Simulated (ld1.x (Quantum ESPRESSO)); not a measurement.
# V: generating and testing a TM potential

Do these settings give a usable potential? It is generated, then checked for transferability, scattering, ghosts and hardness.

Program: ld1.x (Quantum ESPRESSO) 7.5. Reference atom: LDA (PZ), fully relativistic, spherical and spin-unpolarised. All values are calculated.

## Step 1: The design

The settings as typed:

```
element                 : vanadium (V, Z = 23)
type                    : norm-conserving Troullier–Martins (Kleinman–Bylander form)
frozen core             : [Ne] 3s2
valence charge          : 11
reference configuration : 3p6 3d3 4s0.5 4p0 (charge +1.5)
partial waves           : 4s (bound): rc 2.00 bohr; 3p (bound): rc 1.40 bohr; 3d (bound): rc 1.15 bohr
local potential         : all-electron potential smoothed inside 1.20 bohr (lloc = -1)
core correction         : Bessel-smoothed model core inside 0.75 bohr
```

The nodes and maxima of the atom's own shells, from an earlier all-electron run, set the scale for the radii.

All-electron outer shells of the reference configuration (LDA (PZ), scalar-relativistic, ld1.x):

```csv
shell,level (eV),outermost node (bohr),outermost maximum (bohr)
3s,-81.85,0.38,0.82
3p,-55.97,0.35,0.84
3d,-17.14,–,0.88
4s,-14.55,1.17,2.53
4p,-10.02,1.28,3.01
4f,-2.25,–,7.69
```

## Step 2: Generating the potential

File V.in:

```
 &input
   title='V', zed=23., rel=2, dft='PZ', iswitch=3,
   config='[Ar] 3d3 4s0.5 4p0', rel_dist='average',
   nld=5, rlderiv=2.20, eminld=-6.0, emaxld=5.0, deld=0.02
 /
 &inputp
   pseudotype=2, tm=.true., lloc=-1, rcloc=1.20,
   nlcc=.true., new_core_ps=.true., rcore=0.75,
   file_pseudopw='V.UPF', file_wfcaegen='ae.wfc', file_wfcncgen='nc.wfc', file_beta='beta', file_chi='chi'
 /
3
4S  1  0   0.50   0.00  2.00  2.00  0.0
3P  2  1   6.00   0.00  1.40  1.40  0.0
3D  3  2   3.00   0.00  1.15  1.15  0.0
 &test
   configts(1)='3p6 3d3 4s0.5 4p0'
 /
```

On the command line:

```bash
$ ld1.x < V.in > V.out
```

Output in V.out (without the banner and most projector matrices):

```text
     Program LD1 v.7.5
     --------------------------- All-electron run ----------------------------

     V
     dirac relativistic calculation

     atomic number is 23.00
     dft =PZ   lsd =0 sic =0 latt =0  beta=0.20 tr2=1.0E-14
     Exchange-correlation= PZ
                           (   1   1   0   0   0   0   0)
     mesh =1181 r(mesh) = 100.93793 a.u. xmin = -7.00 dx = 0.01250
     1 Ry =  13.60569312 eV, c = 137.03599908

     n l j   nl                  e(Ry)          e(Ha)          e(eV)
     Spin orbit split results
     1 0 0.5 1S 1( 2.00)      -394.1293      -197.0647     -5362.4026
     2 0 0.5 2S 1( 2.00)       -45.0448       -22.5224      -612.8657
     2 1 0.5 2P 1( 2.00)       -38.1730       -19.0865      -519.3704
     2 1 1.5 2P 1( 4.00)       -37.6525       -18.8262      -512.2881
     3 0 0.5 3S 1( 2.00)        -6.0146        -3.0073       -81.8329
     3 1 0.5 3P 1( 2.00)        -4.1546        -2.0773       -56.5268
     3 1 1.5 3P 1( 4.00)        -4.0929        -2.0465       -55.6872
     3 2 1.5 3D 1( 1.20)        -1.2627        -0.6313       -17.1799
     3 2 2.5 3D 1( 1.80)        -1.2576        -0.6288       -17.1098
     4 0 0.5 4S 1( 0.50)        -1.0694        -0.5347       -14.5496
     4 1 0.5 4P 1( 0.00)        -0.7401        -0.3701       -10.0700
     4 1 1.5 4P 1( 0.00)        -0.7349        -0.3674        -9.9985
     Averaged results
     1 0     1S 1( 2.00)      -394.1293      -197.0647     -5362.4026
     2 0     2S 1( 2.00)       -45.0448       -22.5224      -612.8657
     2 1     2P 1( 6.00)       -37.8260       -18.9130      -514.6488
     3 0     3S 1( 2.00)        -6.0146        -3.0073       -81.8329
     3 1     3P 1( 6.00)        -4.1135        -2.0568       -55.9670
     3 2     3D 1( 3.00)        -1.2596        -0.6298       -17.1379
     4 0     4S 1( 0.50)        -1.0694        -0.5347       -14.5496
     4 1     4P 1( 0.00)        -0.7366        -0.3683       -10.0223

     final scf error:  8.5E-15 reached in  37 iterations

     Etot =   -1893.083708 Ry,    -946.541854 Ha,  -25756.715991 eV

     Ekin =    1912.441899 Ry,     956.220950 Ha,   26020.097593 eV
     Encl =   -4494.273164 Ry,   -2247.136582 Ha,  -61147.701474 eV
     Eh   =     774.494208 Ry,     387.247104 Ha,   10537.530517 eV
     Exc  =     -85.746652 Ry,     -42.873326 Ha,   -1166.642627 eV

     normalization and overlap integrals

     s(1S/1S) =  1.000000  <r> =   0.0666  <r2> =    0.0060  r(max) =   0.0435
     s(2S/2S) =  1.000000  <r> =   0.3089  <r2> =    0.1129  r(max) =   0.2565
     s(2P/2P) =  1.000000  <r> =   0.2726  <r2> =    0.0917  r(max) =   0.2074
     s(2P/2P) =  1.000000  <r> =   0.2753  <r2> =    0.0934  r(max) =   0.2100
     s(3S/3S) =  1.000000  <r> =   0.9506  <r2> =    1.0437  r(max) =   0.8204
     s(3P/3P) =  1.000000  <r> =   1.0116  <r2> =    1.2073  r(max) =   0.8411
     s(3P/3P) =  1.000000  <r> =   1.0202  <r2> =    1.2278  r(max) =   0.8517
     s(3D/3D) =  1.000000  <r> =   1.3488  <r2> =    2.3608  r(max) =   0.8843
     s(3D/3D) =  1.000000  <r> =   1.3531  <r2> =    2.3759  r(max) =   0.8843
     s(4S/4S) =  1.000000  <r> =   2.8909  <r2> =    9.4769  r(max) =   2.5269
     s(4P/4P) =  1.000000  <r> =   3.4584  <r2> =   13.6171  r(max) =   3.0102
     s(4P/4P) =  1.000000  <r> =   3.4791  <r2> =   13.7774  r(max) =   3.0102

     ------------------------ End of All-electron run ------------------------

     --------------------- Generating NC pseudopotential ---------------------

      Generating local potential from pseudized AE potential:
      Matching radius rcloc =   1.2000

      Local pseudo, rcloc= 1.209 Estimated cut-off energy=    16.40 Ry

      Computing core charge for nlcc:

       r > 0.75 : true rho core
      Core charge pseudized with two Bessel functions
      Integrated core pseudo-charge :   3.07

     Fully relativistic calculation: |psi|^2

     Wfc 4S LC norm =  0.99996388 SC norm =  0.00003239 missing  0.00000373

     Wfc 3P LC norm =  0.99978078 SC norm =  0.00021911 missing  0.00000012

     Wfc 3P LC norm =  0.99978374 SC norm =  0.00021586 missing  0.00000040

     Wfc 3D LC norm =  0.99987329 SC norm =  0.00012667 missing  0.00000004

     Wfc 3D LC norm =  0.99987394 SC norm =  0.00012275 missing  0.00000331

      Wfc   4S  rcut= 1.993  Using Troullier-Martins method

      Wfc   3P  rcut= 1.404  Using Troullier-Martins method

      Wfc   3P  rcut= 1.404  Using Troullier-Martins method

      Wfc   3D  rcut= 1.150  Using Troullier-Martins method

      Wfc   3D  rcut= 1.150  Using Troullier-Martins method

     ------------------- End of pseudopotential generation -------------------

     [... the all-electron block is printed once more ...]


     Computing logarithmic derivative in   2.18863
     Computing logarithmic derivative in   2.18863
     Computing the partial wave expansion
     R is outside the sphere for l=    0 j= 0.50
     R is outside the sphere for l=    1 j= 0.50
     R is outside the sphere for l=    1 j= 1.50
     R is outside the sphere for l=    2 j= 1.50
     R is outside the sphere for l=    2 j= 2.50

     ---------------------- Testing the pseudopotential ----------------------

     V
     dirac relativistic calculation

     atomic number is 23.00   valence charge is 11.00
     dft =PZ   lsd =0 sic =0 latt =0  beta=0.20 tr2=1.0E-14
     mesh =1181 r(mesh) = 100.93793 xmin = -7.00 dx = 0.01250

     n l  j  nl             e AE (Ry)       e PS (Ry)    De AE-PS (Ry)
     2 1 0.5 3P   1( 2.00)       -4.15464       -4.15464        0.00000
     2 1 1.5 3P   1( 4.00)       -4.09293       -4.09295        0.00002
     3 2 1.5 3D   1( 1.20)       -1.26270       -1.26262       -0.00007
     3 2 2.5 3D   1( 1.80)       -1.25755       -1.25757        0.00002
     1 0 0.5 4S   1( 0.50)       -1.06938       -1.06938       -0.00000
     3 1 0.5 4P   1( 0.00)       -0.74013       -0.74027        0.00014
     3 1 1.5 4P   1( 0.00)       -0.73488       -0.73525        0.00038

     eps = 3.0E-15  iter =  9

     Etot =   -1893.083708 Ry,    -946.541854 Ha,  -25756.715991 eV
     Etotps =   -99.668341 Ry,     -49.834171 Ha,   -1356.056868 eV

     Ekin =      59.601443 Ry,      29.800721 Ha,     810.918937 eV
     Encl =    -206.043322 Ry,    -103.021661 Ha,   -2803.362203 eV
     Ehrt =      69.294288 Ry,      34.647144 Ha,     942.796814 eV
     Ecxc =     -18.459816 Ry,      -9.229908 Ha,    -251.158589 eV
     (Ecc =      -3.945088 Ry,      -1.972544 Ha,     -53.675659 eV)
     Epseu=      -4.060934 Ry,      -2.030467 Ha,     -55.251826 eV

     ---------------------- End of pseudopotential test ----------------------
```

Wall time 1.8 s (1 thread, shared host). (Generation and the later configuration tests together.)

## Step 3: Testing the new file in other configurations

File V.test.in:

```
 &input
   title='V', zed=23., rel=2, dft='PZ', iswitch=2,
   config='[Ar] 3d3 4s0.5 4p0', rel_dist='average'
 /
 &test
   file_pseudo='V.UPF', nconf=8,
   configts(1)='3p6 3d3 4s0.5 4p0',
   configts(2)='3p6 3d3 4s2 4p0',
   configts(3)='3p6 3d3 4s1 4p0',
   configts(4)='3p6 3d3 4s0 4p0',
   configts(5)='3p6 3d4 4s0 4p0',
   configts(6)='3p6 3d2 4s0 4p0',
   configts(7)='3p6 3d3.5 4s1.5 4p0',
   configts(8)='3p6 3d2 4s2 4p1'
 /
```

On the command line:

```bash
$ ld1.x < V.test.in > V.test.out
```

V.test.out, the pseudopotential blocks:

```text
     ---------------------- Testing the pseudopotential ----------------------

     V
     dirac relativistic calculation

     atomic number is 23.00   valence charge is 11.00
     dft =PZ   lsd =0 sic =0 latt =0  beta=0.20 tr2=1.0E-14
     mesh =1181 r(mesh) = 100.93793 xmin = -7.00 dx = 0.01250

     n l  j  nl             e AE (Ry)       e PS (Ry)    De AE-PS (Ry)
     2 1 0.5 3P   1( 2.00)       -4.15464       -4.15464        0.00000
     2 1 1.5 3P   1( 4.00)       -4.09293       -4.09295        0.00002
     3 2 1.5 3D   1( 1.20)       -1.26270       -1.26262       -0.00007
     3 2 2.5 3D   1( 1.80)       -1.25755       -1.25757        0.00002
     1 0 0.5 4S   1( 0.50)       -1.06938       -1.06938       -0.00000
     3 1 0.5 4P   1( 0.00)       -0.74013       -0.74027        0.00014
     3 1 1.5 4P   1( 0.00)       -0.73488       -0.73525        0.00038

     eps = 3.1E-15  iter =  9

     Etot =   -1893.083708 Ry,    -946.541854 Ha,  -25756.715991 eV
     Etotps =   -99.668341 Ry,     -49.834171 Ha,   -1356.056868 eV

     Ekin =      59.601443 Ry,      29.800721 Ha,     810.918937 eV
     Encl =    -206.043322 Ry,    -103.021661 Ha,   -2803.362203 eV
     Ehrt =      69.294288 Ry,      34.647144 Ha,     942.796814 eV
     Ecxc =     -18.459816 Ry,      -9.229908 Ha,    -251.158589 eV
     (Ecc =      -3.945088 Ry,      -1.972544 Ha,     -53.675659 eV)
     Epseu=      -4.060934 Ry,      -2.030467 Ha,     -55.251826 eV

     ---------------------- End of pseudopotential test ----------------------

     ---------------------- Testing the pseudopotential ----------------------

     V
     [...]
     n l  j  nl             e AE (Ry)       e PS (Ry)    De AE-PS (Ry)
     2 1 0.5 3P   1( 2.00)       -3.27127       -3.27854        0.00727  !
     2 1 1.5 3P   1( 4.00)       -3.20950       -3.21666        0.00716  !
     3 2 1.5 3D   1( 1.20)       -0.39841       -0.40271        0.00430
     3 2 2.5 3D   1( 1.80)       -0.39354       -0.39790        0.00436
     1 0 0.5 4S   1( 2.00)       -0.35665       -0.35643       -0.00021
     3 1 0.5 4P   1( 0.00)       -0.11412       -0.11438        0.00027
     3 1 1.5 4P   1( 0.00)       -0.11163       -0.11200        0.00036

     eps = 4.3E-15  iter =  9

     Etot =   -1894.139635 Ry,    -947.069817 Ha,  -25771.082603 eV
     Etotps =  -100.723964 Ry,     -50.361982 Ha,   -1370.419348 eV
     dEtot_ae =      -1.055927 Ry
     dEtot_ps =      -1.055623 Ry,   Delta E=      -0.000304 Ry

     [...]
     ---------------------- End of pseudopotential test ----------------------

     ---------------------- Testing the pseudopotential ----------------------

     V
     [...]
     n l  j  nl             e AE (Ry)       e PS (Ry)    De AE-PS (Ry)
     2 1 0.5 3P   1( 2.00)       -3.83600       -3.83891        0.00292
     2 1 1.5 3P   1( 4.00)       -3.77429       -3.77717        0.00288
     3 2 1.5 3D   1( 1.20)       -0.95241       -0.95412        0.00171
     3 2 2.5 3D   1( 1.80)       -0.94737       -0.94916        0.00179
     1 0 0.5 4S   1( 1.00)       -0.82063       -0.82041       -0.00022
     3 1 0.5 4P   1( 0.00)       -0.51871       -0.51890        0.00019
     3 1 1.5 4P   1( 0.00)       -0.51439       -0.51477        0.00037

     eps = 1.4E-15  iter =  8

     Etot =   -1893.555974 Ry,    -946.777987 Ha,  -25763.141497 eV
     Etotps =  -100.140540 Ry,     -50.070270 Ha,   -1362.481454 eV
     dEtot_ae =      -0.472266 Ry
     dEtot_ps =      -0.472198 Ry,   Delta E=      -0.000068 Ry

     [...]
     ---------------------- End of pseudopotential test ----------------------

     ---------------------- Testing the pseudopotential ----------------------

     V
     [...]
     n l  j  nl             e AE (Ry)       e PS (Ry)    De AE-PS (Ry)
     2 1 0.5 3P   1( 2.00)       -4.49249       -4.48943       -0.00306
     2 1 1.5 3P   1( 4.00)       -4.43075       -4.42777       -0.00298
     3 2 1.5 3D   1( 1.20)       -1.58963       -1.58775       -0.00188
     3 2 2.5 3D   1( 1.80)       -1.58435       -1.58259       -0.00176
     1 0 0.5 4S   1( 0.00)       -1.31484       -1.31572        0.00088
     3 1 0.5 4P   1( 0.00)       -0.95518       -0.95561        0.00043
     3 1 1.5 4P   1( 0.00)       -0.94883       -0.94956        0.00073

     eps = 3.4E-16  iter =  9

     Etot =   -1892.486909 Ry,    -946.243455 Ha,  -25748.596124 eV
     Etotps =   -99.071376 Ry,     -49.535688 Ha,   -1347.934738 eV
     dEtot_ae =       0.596799 Ry
     dEtot_ps =       0.596966 Ry,   Delta E=      -0.000166 Ry

     [...]
     ---------------------- End of pseudopotential test ----------------------

     ---------------------- Testing the pseudopotential ----------------------

     V
     [...]
     n l  j  nl             e AE (Ry)       e PS (Ry)    De AE-PS (Ry)
     2 1 0.5 3P   1( 2.00)       -3.50688       -3.50126       -0.00562  !
     2 1 1.5 3P   1( 4.00)       -3.44660       -3.44111       -0.00549  !
     3 2 1.5 3D   1( 1.60)       -0.68329       -0.68130       -0.00199
     3 2 2.5 3D   1( 2.40)       -0.67897       -0.67709       -0.00188
     1 0 0.5 4S   1( 0.00)       -0.71449       -0.71820        0.00371
     3 1 0.5 4P   1( 0.00)       -0.43833       -0.43911        0.00078
     3 1 1.5 4P   1( 0.00)       -0.43471       -0.43560        0.00090

     eps = 1.2E-15  iter =  9

     Etot =   -1893.597312 Ry,    -946.798656 Ha,  -25763.703920 eV
     Etotps =  -100.179462 Ry,     -50.089731 Ha,   -1363.011021 eV
     dEtot_ae =      -0.513603 Ry
     dEtot_ps =      -0.511121 Ry,   Delta E=      -0.002482 Ry

     [...]
     ---------------------- End of pseudopotential test ----------------------

     ---------------------- Testing the pseudopotential ----------------------

     V
     [...]
     n l  j  nl             e AE (Ry)       e PS (Ry)    De AE-PS (Ry)
     2 1 0.5 3P   1( 2.00)       -5.72119       -5.72947        0.00828  !
     2 1 1.5 3P   1( 4.00)       -5.65687       -5.66512        0.00825  !
     3 2 1.5 3D   1( 0.80)       -2.73879       -2.74365        0.00486
     3 2 2.5 3D   1( 1.20)       -2.73251       -2.73749        0.00498
     1 0 0.5 4S   1( 0.00)       -2.03441       -2.03378       -0.00063
     3 1 0.5 4P   1( 0.00)       -1.59824       -1.60032        0.00208
     3 1 1.5 4P   1( 0.00)       -1.58887       -1.59157        0.00270

     eps = 2.1E-15  iter =  7

     Etot =   -1890.343837 Ry,    -945.171919 Ha,  -25719.438147 eV
     Etotps =   -96.927335 Ry,     -48.463667 Ha,   -1318.763569 eV
     dEtot_ae =       2.739871 Ry
     dEtot_ps =       2.741007 Ry,   Delta E=      -0.001136 Ry

     [...]
     ---------------------- End of pseudopotential test ----------------------

     ---------------------- Testing the pseudopotential ----------------------

     V
     [...]
     n l  j  nl             e AE (Ry)       e PS (Ry)    De AE-PS (Ry)
     2 1 0.5 3P   1( 2.00)       -3.12622       -3.12748        0.00125
     2 1 1.5 3P   1( 4.00)       -3.06512       -3.06636        0.00123
     3 2 1.5 3D   1( 1.40)       -0.28311       -0.28380        0.00069
     3 2 2.5 3D   1( 2.10)       -0.27863       -0.27940        0.00077
     1 0 0.5 4S   1( 1.50)       -0.32375       -0.32441        0.00066
     3 1 0.5 4P   1( 0.00)       -0.09754       -0.09742       -0.00012
     3 1 1.5 4P   1( 0.00)       -0.09541       -0.09537       -0.00005

     eps = 7.8E-15  iter = 10

     Etot =   -1894.137607 Ry,    -947.068804 Ha,  -25771.055014 eV
     Etotps =  -100.722992 Ry,     -50.361496 Ha,   -1370.406120 eV
     dEtot_ae =      -1.053899 Ry
     dEtot_ps =      -1.054651 Ry,   Delta E=       0.000752 Ry

     [...]
     ---------------------- End of pseudopotential test ----------------------

     ---------------------- Testing the pseudopotential ----------------------

     V
     [...]
     n l  j  nl             e AE (Ry)       e PS (Ry)    De AE-PS (Ry)
     2 1 0.5 3P   1( 2.00)       -3.74196       -3.76164        0.01968  !
     2 1 1.5 3P   1( 4.00)       -3.67826       -3.69769        0.01943  !
     3 2 1.5 3D   1( 0.80)       -0.80120       -0.81364        0.01244  !
     3 2 2.5 3D   1( 1.20)       -0.79542       -0.80792        0.01249  !
     1 0 0.5 4S   1( 2.00)       -0.49208       -0.48851       -0.00356
     3 1 0.5 4P   1( 0.33)       -0.19959       -0.20062        0.00103
     3 1 1.5 4P   1( 0.67)       -0.19584       -0.19706        0.00121

     eps = 2.3E-15  iter = 10

     Etot =   -1893.705321 Ry,    -946.852660 Ha,  -25765.173458 eV
     Etotps =  -100.282176 Ry,     -50.141088 Ha,   -1364.408514 eV
     dEtot_ae =      -0.621612 Ry
     dEtot_ps =      -0.613835 Ry,   Delta E=      -0.007778 Ry

     [...]
     ---------------------- End of pseudopotential test ----------------------
```

The tests as a table, with energies relative to 3p6 3d3 4s0.5 4p0.

```csv
valence configuration,charge,ΔE all-electron (eV),error AE − PS (meV)
3p6 3d3 4s2 4p0,0,-14.367,-4.1
3p6 3d3 4s1 4p0,+1,-6.426,-0.9
3p6 3d3 4s0 4p0,+2,8.120,-2.3
3p6 3d4 4s0 4p0,+1,-6.988,-34
3p6 3d2 4s0 4p0,+3,37.278,-15
3p6 3d3.5 4s1.5 4p0,0,-14.339,+10
3p6 3d2 4s2 4p1,0,-8.457,-106
```

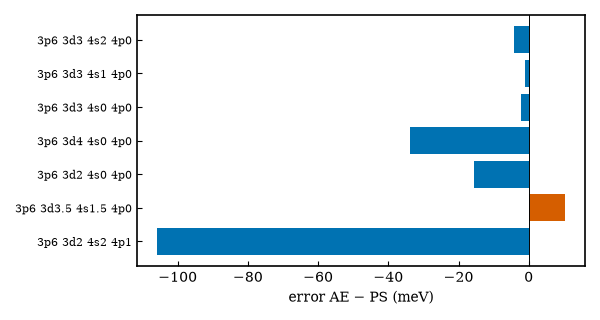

Error of the potential in each test configuration.

## Step 4: Does it scatter like the atom?

Taken from the files of the generation run. The phase is arctan(r·u′/u) with u = r·R, unwrapped, with energies in Ry. A pole is an energy at which the radial function vanishes at the test radius. The pseudo phase is shifted by a multiple of π to meet the all-electron one at the reference energy. Levels narrower than the energy grid can be missing from the poles. The last column is the largest difference on the grid between −1 and +1 Ry.

| channel | radius (bohr) | reference (Ry) | poles AE | poles PS | window around the reference with phases within 0.05 rad (Ry) | largest difference near zero (rad) |
| --- | --- | --- | --- | --- | --- | --- |
| s | 2.19 | -1.07 | -5.92, 3.50 | 2.08 | -5.4 to -0.2 | 0.070 |
| p1/2 | 2.19 | -4.15 | -4.00, 4.54 | -4.00, 4.52 | the whole range | 0.004 |
| p3/2 | 2.19 | -4.09 | -3.93, 4.61 | -3.93, 4.56 | the whole range | 0.009 |
| d3/2 | 2.19 | -1.26 | -0.81 | -0.81 | below 1.9 | 0.005 |
| d5/2 | 2.19 | -1.26 | -0.80 | -0.80 | below 1.9 | 0.005 |

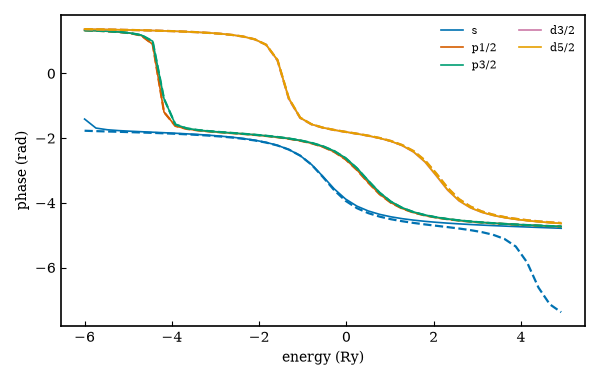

All-electron (solid) and pseudo (dashed) phases against energy.

## Step 5: Plane-wave convergence, by spherical Bessel functions

This step uses the generator's waves and projectors in a separate script. Basis: spherical Bessel functions vanishing at 20 bohr, q² up to the cutoff; potential fixed at the reference.

All-electron valence levels (Ry): 4s -1.0694, 3p1/2 -4.1546, 4p1/2 -0.7401, 3p3/2 -4.0929, 4p3/2 -0.7349, 3d3/2 -1.2627, 3d5/2 -1.2575. The lowest levels of each channel (Ry) by cutoff; the last column sums, over occupied levels, occupation times the distance from the level at 400 Ry. A positive value at high cutoff is not a bound level.

```
cutoff (Ry)     s #1     s #2  p1/2 #1  p1/2 #2  p3/2 #1  p3/2 #2  d3/2 #1  d5/2 #1     f #1  Σ f·Δε (mRy)
          8  -1.7203  -0.9556  -2.5672  -0.5645  -2.5590  -0.5638  -0.5204  -0.5204  -0.1638       11584.9
         15  -4.7480  -1.0620  -3.5606  -0.6731  -3.5320  -0.6708  -0.5852  -0.5852  -0.1639        5458.8
         30  -6.4767  -1.0681  -4.1040  -0.7335  -4.0480  -0.7290  -0.7146  -0.7145  -0.1639        1916.9
         45  -6.6786  -1.0691  -4.1529  -0.7400  -4.0915  -0.7350  -0.8601  -0.8593  -0.1639        1209.4
         60  -6.7342  -1.0693  -4.1543  -0.7402  -4.0926  -0.7352  -1.0191  -1.0171  -0.1639         727.3
         90  -6.7430  -1.0694  -4.1546  -0.7403  -4.0929  -0.7352  -1.2112  -1.2070  -0.1639         153.1
        140  -6.7433  -1.0694  -4.1547  -0.7403  -4.0930  -0.7352  -1.2620  -1.2570  -0.1639           1.8
        160  -6.7433  -1.0694  -4.1547  -0.7403  -4.0930  -0.7352  -1.2625  -1.2574  -0.1639           0.4
        200  -6.7433  -1.0694  -4.1547  -0.7403  -4.0930  -0.7352  -1.2625  -1.2575  -0.1639           0.3
        400  -6.7433  -1.0694  -4.1547  -0.7403  -4.0930  -0.7352  -1.2626  -1.2576  -0.1639           0.0
```

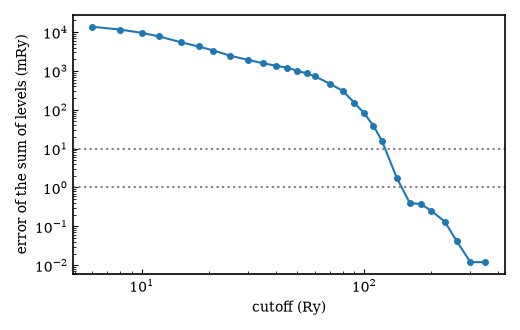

Occupation-weighted error of the valence levels against the cutoff; the dotted lines mark 10 and 1 mRy.

The sum stays within 10 mRy from 140 Ry and within 1 mRy from 160 Ry. The sum leaves out empty levels, which can need more. Ghost test: ghost state, bound below the all-electron valence or empty levels of the same l: s at -91.7 eV.

## Step 6: What came out

```
                                                quantity                          value
               cutoffs for 10 and 1 mRy, occupied levels              140 Ry and 160 Ry
                                            bound ghosts                 s at -91.75 eV
                            largest test error (AE − PS)  -106 meV, for 3p6 3d2 4s2 4p1
largest phase difference near zero energy, channels read                      0.070 rad
```

**Reading.** A bound ghost (s) makes it unfit for use: electrons can fall into a state that the atom doesn't have. The worst unpolarised test, 3p6 3d2 4s2 4p1, is off by 106 meV on 8.5 eV; by total energies transferability rates as poor. By its cutoff, 140 Ry for the looser tolerance, it is very hard. The slowest occupied level is 3d: taken alone it needs 140 Ry to come within 1 mRy, against 50 Ry for 3p. Of the channels read, s scatters worst near zero energy, by up to 0.07 rad. All of this concerns the isolated atom, not yet a solid.
